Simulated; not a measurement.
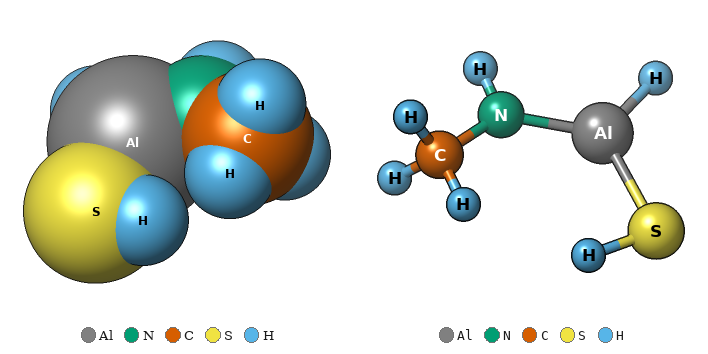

Simulated data, not a measurement (program: the program).

Two views of one molecule.

Identify the structure.

Formula CH6AlNS. This geometry has Cs symmetry. Coordination: 1 Al trigonal planar; 1 N trigonal planar; 1 C tetrahedral; 1 S bent.

Run time: the PBE0-D4/def2-TZVP run behind this (10 atoms in its input) took 58 s of wall time on 4 threads of Arm Neoverse V1. The host was shared, and the program was a development build.
